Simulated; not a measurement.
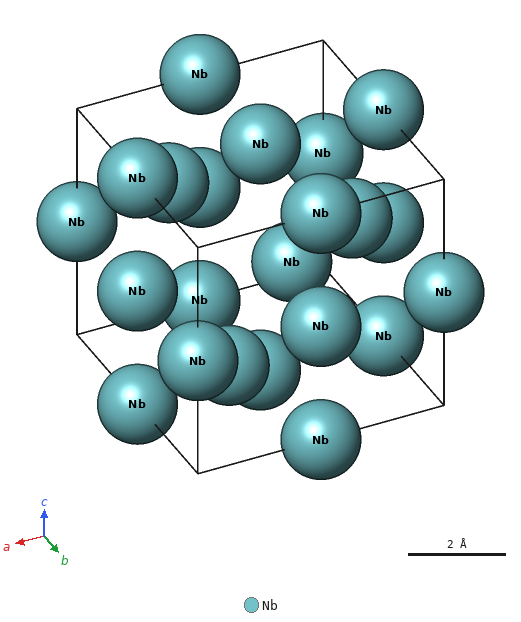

Figure 1. The starting structure (spheres-only view of the cell of the calculation, seen at an oblique angle). An atom can appear more than once, as a periodic image.

Geometry relaxation, with input and output: Nb (part 1 of 2)

The run: geometry relaxation of Nb (10 atoms in the cell). Method and program: DFT PBE, scalar-relativistic, plane waves, PAW, no spin polarisation.

The structure was made by a generator, so it may or may not be a known phase.

**Input file**
```yaml
crystal:
  lattice:
    - [5.69062884, 0.0, 0.0]
    - [0.0, 5.69062884, 0.0]
    - [0.0, 0.0, 5.69062884]
  atoms:
    - { symbol: Nb, position: [0.0, 0.5, 0.5] }
    - { symbol: Nb, position: [0.0, 0.5, 0.0] }
    - { symbol: Nb, position: [0.5, 0.0, 0.5] }
    - { symbol: Nb, position: [0.0, 0.0, 0.5] }
    - { symbol: Nb, position: [0.5, 0.0, 0.0] }
    - { symbol: Nb, position: [0.5, 0.5, 0.0] }
    - { symbol: Nb, position: [0.25, 0.25, 0.25] }
    - { symbol: Nb, position: [0.25, 0.75, 0.75] }
    - { symbol: Nb, position: [0.75, 0.75, 0.25] }
    - { symbol: Nb, position: [0.75, 0.25, 0.75] }
basis:
  ecutwfc: 420
kpoints:
  mp_grid: { grid: [4, 4, 4] }
hamiltonian:
  xc: pbe
scf:
  occupations: { method: gaussian, width: 0.1 }
  lower_state_search: "off"
output:
  forces: true
  stress: true
  eigenvalues: true
relax:
  adjacent_minimum: "off"
  f_tol: 0.04
  max_steps: 70
  cell: { stress_tol: 0.4 }
```

Hardware: 1 thread of Intel Xeon @ 2.50GHz (Skylake/Cascade Lake), 189 GiB of memory available, shared host.

Launched with:
```bash
dft run input.yaml --threads 1 --pin off --max-ram 2560MiB --backend cpu --events-out ev --progress --plain --runs-dir out
```

**The program's output**
```
Engine: dft, x86_64-unknown-linux-gnu
Pseudopotentials: kind: paw
Pseudopotential: Nb, paw, valence charge 13, recommended cutoff 420 eV (normal), Nb.paw
Functional definition: PBE
  parameter kappa = 0.804
  parameter beta = 0.06672455060314922
  exchange = pbe_x(kappa = kappa, mu = beta*pi^2/3)
  correlation = pbe_c(beta = beta)
Crystal: 10 atoms, lattice volume = 184.281 Å³
Basis set: ecut = 420 eV, 3695 PW (Γ), exchange–correlation on 80×80×80 points (8 copies of the dense FFT grid, shifted against one another)
Bands: 78, of which v1, the nominal top of the filled ones, is band 65 counted from 1 (64 counted from 0)
Symmetry: 48 space group operations
Space group: Pn-3m (ITA 224), of the structure as read, at distance tolerance 5.7e-5 Å
k-points: 10 of 64
Non-local potential: Nb, projectors of the file, l = 0: 3, l = 1: 2, l = 2: 2, l = 3: 1
PAW form: soft (Blöchl's): semilocal exchange-correlation on the pseudo side does not see the compensation charge
PAW one-centre angular grid: Nb, 590 points (default); XC on 64 Gauss nodes
Initial density: superposition of atomic densities (neutral atoms: chi_scale 0, normalization atom), corrected by the library's trained network
Initial wavefunctions: pseudopotential atomic-orbital guess
Functional: x = pbe(κ = 0.804, μ = 0.2195149727645171), c = pbe(β = 0.06672455060314922)
SCF iter   1: F=—  HF=-45503.585703 eV  |F-HF|=—  |Δ(HF+E_count)|=         —  Δρ=1.38e-2  dr2=5.27e-1  ethr=1.77e-3  ⟨swp⟩=5.7  Hψ=3014  notcnv=0
preconditioner: auto → Kerker (q_TF=auto, 2.574 Å⁻¹)  [metal: Δε(μ)=0.041 eV  Ē_g=3.611 eV  σ=0.100 eV  W_gap=0.23  n_scr=56 (ndim 8)  ℏωp=19.3 eV  f_vac=0.000  D(μ)=10.76/eV (n_scr^D=92)]
SCF iter   2: F=—  HF=-45503.517231 eV  |F-HF|=—  |Δ(HF+E_count)|=   6.85e-2  Δρ=6.10e-3  dr2=7.93e-2  ethr=4.06e-4  ⟨swp⟩=1.9  Hψ=965  notcnv=0
SCF iter   3: F=—  HF=-45503.508780 eV  |F-HF|=—  |Δ(HF+E_count)|=   8.45e-3  Δρ=1.38e-3  dr2=2.26e-3  ethr=6.10e-5  ⟨swp⟩=2.0  Hψ=985  notcnv=0
SCF iter   4: F=—  HF=-45503.509359 eV  |F-HF|=—  |Δ(HF+E_count)|=   5.79e-4  Δρ=2.40e-4  dr2=1.41e-4  ethr=1.74e-6  ⟨swp⟩=2.0  Hψ=995  notcnv=0
SCF iter   5: F=—  HF=-45503.509382 eV  |F-HF|=—  |Δ(HF+E_count)|=   2.36e-5  Δρ=7.29e-5  dr2=1.57e-5  ethr=1.09e-7  ⟨swp⟩=2.0  Hψ=995  notcnv=0
SCF iter   6: F=—  HF=-45503.509412 eV  |F-HF|=—  |Δ(HF+E_count)|=   2.96e-5  Δρ=2.10e-5  dr2=1.32e-6  ethr=1.21e-8  ⟨swp⟩=2.0  Hψ=1017  notcnv=0  defer=18
SCF iter   7: F=-45503.509412 eV  HF=-45503.509412 eV  |F-HF|=6.29e-9  |Δ(HF+E_count)|=   3.92e-8  Δρ=4.71e-6  dr2=5.24e-8  ethr=7.69e-11  ⟨swp⟩=9.1  Hψ=3178  notcnv=0
SCF 1 converged in 7 iterations: F = -45503.509412 eV  dr2 = 5.24e-8
  greatest PAW one-centre occupation: 0.998 electrons in one spin orbital (limit 2), on the Nb atom at site 5 (counted from 0), in its partial waves of l = 0
relax step   1: F+E_penalty+E_count = -45503.50941196 eV  Δ(F+E_penalty+E_count) = +0.000e0 eV  max|allowed force component| = 8.269e-18 eV/Å  Δτ_max = 0.0000 Å  P = +38.336 GPa  Ω = 184.281 Å³  (7 SCF iters, dr2 threshold 1.00e-7 eV, accepted)
Crystal: 10 atoms, lattice volume = 212.567 Å³
Basis set: ecut = 420 eV, 4139 PW (Γ), exchange–correlation on 80×80×80 points (8 copies of the dense FFT grid, shifted against one another)
Initial density: handed on by an earlier stage of this run
Initial wavefunctions: those handed on with the density
iter 1 solved again at ethr=2.40e-4 eV; its pass at ethr=3.10e-3 eV (dr2=3.13e-1 eV) is discarded
SCF iter   1: F=—  HF=-45507.846149 eV  |F-HF|=—  |Δ(HF+E_count)|=         —  Δρ=8.19e-3  dr2=3.11e-1  ethr=2.40e-4  ⟨swp⟩=1.5  Hψ=3387  notcnv=0
preconditioner: auto → Kerker (q_TF=auto, 2.514 Å⁻¹)  [metal: Δε(μ)=0.069 eV  Ē_g=3.097 eV  σ=0.100 eV  W_gap=0.36  n_scr=56 (ndim 8)  ℏωp=18.0 eV  f_vac=0.000  D(μ)=14.07/eV (n_scr^D=146)]
SCF iter   2: F=—  HF=-45507.800987 eV  |F-HF|=—  |Δ(HF+E_count)|=   4.52e-2  Δρ=4.90e-3  dr2=1.27e-1  ethr=2.39e-4  ⟨swp⟩=1.2  Hψ=782  notcnv=0
SCF iter   3: F=—  HF=-45507.762777 eV  |F-HF|=—  |Δ(HF+E_count)|=   3.82e-2  Δρ=1.18e-3  dr2=7.05e-3  ethr=9.79e-5  ⟨swp⟩=2.0  Hψ=1027  notcnv=0
SCF iter   4: F=—  HF=-45507.761412 eV  |F-HF|=—  |Δ(HF+E_count)|=   1.36e-3  Δρ=3.55e-4  dr2=2.81e-4  ethr=5.42e-6  ⟨swp⟩=2.0  Hψ=1020  notcnv=0
SCF iter   5: F=—  HF=-45507.761940 eV  |F-HF|=—  |Δ(HF+E_count)|=   5.28e-4  Δρ=1.11e-4  dr2=4.75e-5  ethr=2.16e-7  ⟨swp⟩=2.0  Hψ=938  notcnv=0
SCF iter   6: F=—  HF=-45507.761948 eV  |F-HF|=—  |Δ(HF+E_count)|=   7.69e-6  Δρ=2.58e-5  dr2=2.04e-6  ethr=3.65e-8  ⟨swp⟩=2.0  Hψ=985  notcnv=0
SCF iter   7: F=-45507.761949 eV  HF=-45507.761949 eV  |F-HF|=4.34e-9  |Δ(HF+E_count)|=   6.51e-7  Δρ=8.97e-6  dr2=2.85e-7  ethr=7.69e-10  ⟨swp⟩=6.8  Hψ=2953  notcnv=0
SCF 2 converged in 7 iterations: F = -45507.761949 eV  dr2 = 2.85e-7
  greatest PAW one-centre occupation: 0.998 electrons in one spin orbital (limit 2), on the Nb atom at site 8 (counted from 0), in its partial waves of l = 0
relax step   2: F+E_penalty+E_count = -45507.76194855 eV  Δ(F+E_penalty+E_count) = -4.253e0 eV  max|allowed force component| = 1.894e-17 eV/Å  Δτ_max = 0.0000 Å  P = +12.549 GPa  Ω = 212.567 Å³  energy of the carried Pulay correction = -5.946e-3 eV  (7 SCF iters, dr2 threshold 1.00e-6 eV, accepted)
Crystal: 10 atoms, lattice volume = 229.685 Å³
Basis set: ecut = 420 eV, 4457 PW (Γ), exchange–correlation on 80×80×80 points (8 copies of the dense FFT grid, shifted against one another)
iter 1 solved again at ethr=3.94e-5 eV; its pass at ethr=3.10e-3 eV (dr2=5.13e-2 eV) is discarded
SCF iter   1: F=—  HF=-45508.571614 eV  |F-HF|=—  |Δ(HF+E_count)|=         —  Δρ=3.59e-3  dr2=5.06e-2  ethr=3.94e-5  ⟨swp⟩=1.6  Hψ=3665  notcnv=0
preconditioner: auto → Kerker (q_TF=auto, 2.481 Å⁻¹)  [metal: Δε(μ)=0.016 eV  Ē_g=2.831 eV  σ=0.100 eV  W_gap=0.09  n_scr=56 (ndim 8)  ℏωp=17.3 eV  f_vac=0.000  D(μ)=19.06/eV (n_scr^D=250)]
SCF iter   2: F=—  HF=-45508.565406 eV  |F-HF|=—  |Δ(HF+E_count)|=   6.21e-3  Δρ=2.10e-3  dr2=2.07e-2  ethr=3.89e-5  ⟨swp⟩=1.2  Hψ=789  notcnv=0
SCF iter   3: F=—  HF=-45508.560007 eV  |F-HF|=—  |Δ(HF+E_count)|=   5.40e-3  Δρ=4.77e-4  dr2=1.27e-3  ethr=1.59e-5  ⟨swp⟩=2.0  Hψ=1030  notcnv=0
SCF iter   4: F=—  HF=-45508.559778 eV  |F-HF|=—  |Δ(HF+E_count)|=   2.29e-4  Δρ=1.43e-4  dr2=6.35e-5  ethr=9.76e-7  ⟨swp⟩=2.0  Hψ=1025  notcnv=0
SCF iter   5: F=—  HF=-45508.560260 eV  |F-HF|=—  |Δ(HF+E_count)|=   4.82e-4  Δρ=5.03e-5  dr2=8.50e-6  ethr=4.89e-8  ⟨swp⟩=2.0  Hψ=900  notcnv=0
SCF iter   6: F=-45508.560263 eV  HF=-45508.560263 eV  |F-HF|=1.75e-7  |Δ(HF+E_count)|=   2.86e-6  Δρ=1.26e-5  dr2=5.59e-7  ethr=7.69e-10  ⟨swp⟩=4.8  Hψ=2971  notcnv=0
SCF 3 converged in 6 iterations: F = -45508.560263 eV  dr2 = 5.59e-7
  greatest PAW one-centre occupation: 0.998 electrons in one spin orbital (limit 2), on the Nb atom at site 9 (counted from 0), in its partial waves of l = 0
relax step   3: F+E_penalty+E_count = -45508.56026292 eV  Δ(F+E_penalty+E_count) = -7.983e-1 eV  max|allowed force component| = 1.833e-17 eV/Å  Δτ_max = 0.0000 Å  P = +2.992 GPa  Ω = 229.685 Å³  energy of the carried Pulay correction = -9.152e-3 eV  (6 SCF iters, dr2 threshold 1.00e-6 eV, accepted)
Crystal: 10 atoms, lattice volume = 237.567 Å³
Basis set: ecut = 420 eV, 4697 PW (Γ), exchange–correlation on 80×80×80 points (8 copies of the dense FFT grid, shifted against one another)
iter 1 solved again at ethr=6.62e-6 eV; its pass at ethr=3.10e-3 eV (dr2=8.60e-3 eV) is discarded
SCF iter   1: F=—  HF=-45508.620471 eV  |F-HF|=—  |Δ(HF+E_count)|=         —  Δρ=1.49e-3  dr2=8.39e-3  ethr=6.62e-6  ⟨swp⟩=2.0  Hψ=3453  notcnv=0
preconditioner: auto → Kerker (q_TF=auto, 2.467 Å⁻¹)  [metal: Δε(μ)=0.022 eV  Ē_g=2.724 eV  σ=0.100 eV  W_gap=0.13  n_scr=56 (ndim 8)  ℏωp=17.0 eV  f_vac=0.000  D(μ)=20.05/eV (n_scr^D=250)]
SCF iter   2: F=—  HF=-45508.619532 eV  |F-HF|=—  |Δ(HF+E_count)|=   9.39e-4  Δρ=8.54e-4  dr2=3.25e-3  ethr=6.45e-6  ⟨swp⟩=1.3  Hψ=792  notcnv=0
SCF iter   3: F=—  HF=-45508.618763 eV  |F-HF|=—  |Δ(HF+E_count)|=   7.69e-4  Δρ=1.91e-4  dr2=2.34e-4  ethr=2.50e-6  ⟨swp⟩=2.0  Hψ=1025  notcnv=0
SCF iter   4: F=—  HF=-45508.619077 eV  |F-HF|=—  |Δ(HF+E_count)|=   3.14e-4  Δρ=6.41e-5  dr2=1.68e-5  ethr=1.80e-7  ⟨swp⟩=2.0  Hψ=1016  notcnv=0
SCF iter   5: F=—  HF=-45508.619079 eV  |F-HF|=—  |Δ(HF+E_count)|=   2.05e-6  Δρ=2.25e-5  dr2=1.65e-6  ethr=1.29e-8  ⟨swp⟩=2.0  Hψ=897  notcnv=0
SCF iter   6: F=-45508.619080 eV  HF=-45508.619080 eV  |F-HF|=3.84e-8  |Δ(HF+E_count)|=   6.79e-7  Δρ=5.07e-6  dr2=8.84e-8  ethr=7.69e-10  ⟨swp⟩=6.2  Hψ=2791  notcnv=0
SCF 4 converged in 6 iterations: F = -45508.619080 eV  dr2 = 8.84e-8
relax step   4: F+E_penalty+E_count = -45508.61907986 eV  Δ(F+E_penalty+E_count) = -5.882e-2 eV  max|allowed force component| = 1.622e-17 eV/Å  Δτ_max = 0.0000 Å  P = -0.460 GPa  Ω = 237.567 Å³  energy of the carried Pulay correction = -1.054e-2 eV  (6 SCF iters, dr2 threshold 1.00e-6 eV, accepted)
Crystal: 10 atoms, lattice volume = 236.456 Å³
Basis set: ecut = 420 eV, 4625 PW (Γ), exchange–correlation on 80×80×80 points (8 copies of the dense FFT grid, shifted against one another)
iter 1 solved again at ethr=1.65e-7 eV; its pass at ethr=3.10e-3 eV (dr2=2.14e-4 eV) is discarded
SCF iter   1: F=—  HF=-45508.620541 eV  |F-HF|=—  |Δ(HF+E_count)|=         —  Δρ=2.06e-4  dr2=1.56e-4  ethr=1.65e-7  ⟨swp⟩=2.1  Hψ=3277  notcnv=0
preconditioner: auto → Kerker (q_TF=auto, 2.469 Å⁻¹)  [metal: Δε(μ)=0.016 eV  Ē_g=2.736 eV  σ=0.100 eV  W_gap=0.09  n_scr=56 (ndim 8)  ℏωp=17.1 eV  f_vac=0.000  D(μ)=19.91/eV (n_scr^D=250)]
SCF iter   2: F=—  HF=-45508.620899 eV  |F-HF|=—  |Δ(HF+E_count)|=   3.58e-4  Δρ=1.18e-4  dr2=5.97e-5  ethr=1.20e-7  ⟨swp⟩=1.3  Hψ=791  notcnv=0
SCF iter   3: F=—  HF=-45508.620886 eV  |F-HF|=—  |Δ(HF+E_count)|=   1.32e-5  Δρ=2.54e-5  dr2=3.96e-6  ethr=4.60e-8  ⟨swp⟩=2.0  Hψ=1028  notcnv=0
iter 4 did not close the SCF: its close was put off for the readings that it lacked (scf_convergence_deferred on its scf_iter line)
SCF iter   4: F=-45508.620885 eV  HF=-45508.620885 eV  |F-HF|=1.35e-8  |Δ(HF+E_count)|=   7.41e-7  Δρ=7.84e-6  dr2=2.76e-7  ethr=3.05e-9  ⟨swp⟩=2.0  Hψ=1019  notcnv=0
iter 5 did not close the SCF: its close was put off for the readings that it lacked (scf_convergence_deferred on its scf_iter line)
SCF iter   5: F=-45508.620885 eV  HF=-45508.620885 eV  |F-HF|=7.76e-9  |Δ(HF+E_count)|=   2.07e-8  Δρ=2.87e-6  dr2=2.71e-8  ethr=2.13e-10  ⟨swp⟩=2.0  Hψ=953  notcnv=0
SCF iter   6: F=-45508.620885 eV  HF=-45508.620885 eV  |F-HF|=1.75e-10  |Δ(HF+E_count)|=   1.15e-8  Δρ=6.30e-7  dr2=1.38e-9  ethr=2.09e-11  ⟨swp⟩=1.1  Hψ=1854  notcnv=0
SCF 5 converged in 6 iterations: F = -45508.620885 eV  dr2 = 1.38e-9
relax step   5: F+E_penalty+E_count = -45508.62088518 eV  Δ(F+E_penalty+E_count) = -1.805e-3 eV  max|allowed force component| = 1.573e-17 eV/Å  Δτ_max = 0.0000 Å  P = -0.003 GPa  Ω = 236.456 Å³  energy of the carried Pulay correction = -1.035e-2 eV  (6 SCF iters, dr2 threshold 5.29e-7 eV, accepted)
Basis set: ecut = 420 eV, 4625 PW (Γ), exchange–correlation on 90×90×90 points (8 copies of the dense FFT grid, shifted against one another)
Initial wavefunctions: pseudopotential atomic-orbital guess (no wavefunctions were taken with the density)
iter 1 solved again at ethr=5.93e-8 eV; its pass at ethr=3.10e-3 eV (dr2=7.70e-5 eV) is discarded
SCF iter   1: F=—  HF=-45508.635875 eV  |F-HF|=—  |Δ(HF+E_count)|=         —  Δρ=2.79e-4  dr2=1.75e-5  ethr=5.93e-8  ⟨swp⟩=4.3  Hψ=5231  notcnv=0
SCF iter   2: F=—  HF=-45508.636011 eV  |F-HF|=—  |Δ(HF+E_count)|=   1.37e-4  Δρ=1.49e-4  dr2=5.04e-6  ethr=1.35e-8  ⟨swp⟩=2.2  Hψ=1032  notcnv=0
SCF iter   3: F=—  HF=-45508.635857 eV  |F-HF|=—  |Δ(HF+E_count)|=   1.54e-4  Δρ=4.93e-6  dr2=2.55e-8  ethr=3.87e-9  ⟨swp⟩=3.0  Hψ=1601  notcnv=0
iter 4 did not close the SCF: its close was put off for the readings that it lacked (scf_convergence_deferred on its scf_iter line)
SCF iter   4: F=-45508.635857 eV  HF=-45508.635857 eV  |F-HF|=1.31e-9  |Δ(HF+E_count)|=   2.49e-8  Δρ=8.65e-7  dr2=2.73e-9  ethr=1.96e-11  ⟨swp⟩=2.5  Hψ=1055  notcnv=0
iter 5 did not close the SCF: its close was put off for the readings that it lacked (scf_convergence_deferred on its scf_iter line)
SCF iter   5: F=-45508.635857 eV  HF=-45508.635857 eV  |F-HF|=2.04e-10  |Δ(HF+E_count)|=  3.64e-10  Δρ=2.58e-7  dr2=4.50e-10  ethr=2.10e-12  ⟨swp⟩=2.0  Hψ=951  notcnv=0
SCF iter   6: F=-45508.635857 eV  HF=-45508.635857 eV  |F-HF|=2.91e-11  |Δ(HF+E_count)|=  5.09e-11  Δρ=1.08e-7  dr2=5.38e-11  ethr=1.00e-12  ⟨swp⟩=3.0  Hψ=1873  notcnv=0
SCF 6 converged in 6 iterations: F = -45508.635857 eV  dr2 = 5.38e-11
relax step   6: F+E_penalty+E_count = -45508.63585718 eV  Δ(F+E_penalty+E_count) = -1.497e-2 eV  max|allowed force component| = 1.590e-17 eV/Å  Δτ_max = 0.0000 Å  P = +0.082 GPa  Ω = 236.456 Å³  stress off target by 8.16e-2 GPa  SCF on the basis re-selected at this cell (its energy is not comparable with the rows above)  (6 SCF iters)
```

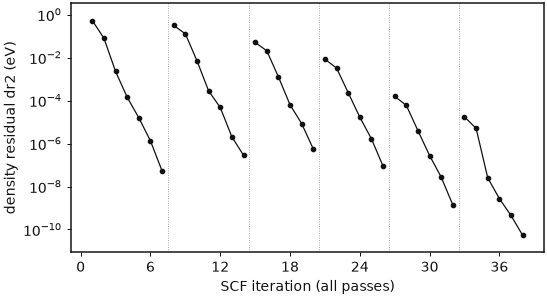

Figure 2. Convergence of the self-consistent field: density residual dr2 against the SCF iteration. The dotted lines part the SCF passes of the relaxation: geometry steps, rejected trials and re-solves on a re-selected basis. The 6 passes take 6 to 7 iterations each, 38 in all.

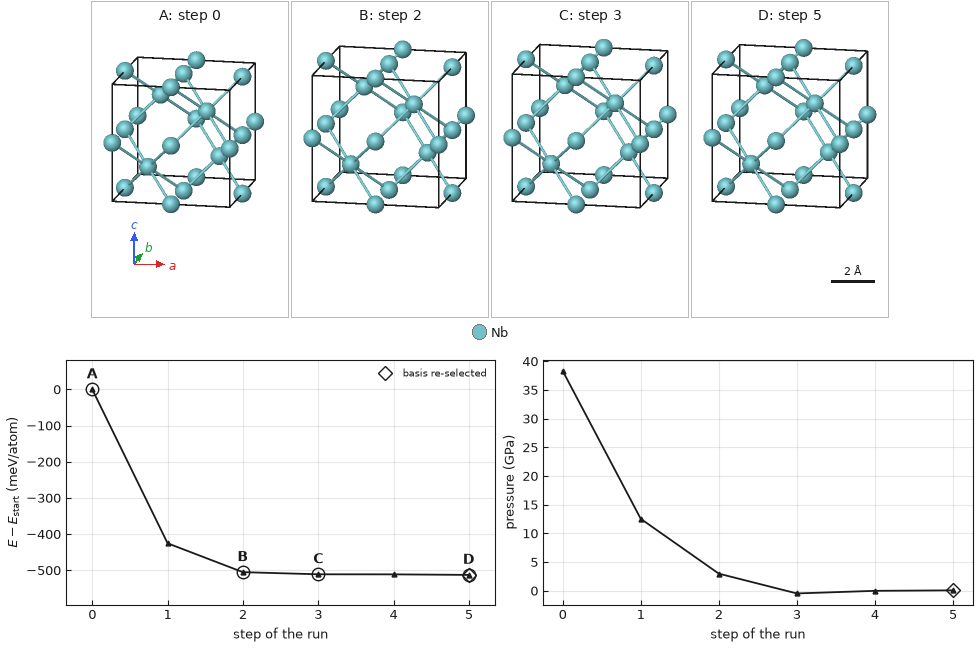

Figure 3. Frames of the relaxation (ball-and-stick view of the cell of the calculation, seen slightly off an axis) above the curves, on which the letters mark them (the first geometry is step 0 here and step 1 in the log).

The PBE cell relaxation behind this (10 atoms in its input) took 2.2 min on one thread of Intel Xeon at 2.5 GHz (Skylake/Cascade Lake). The machine was shared, and the program was a development build.
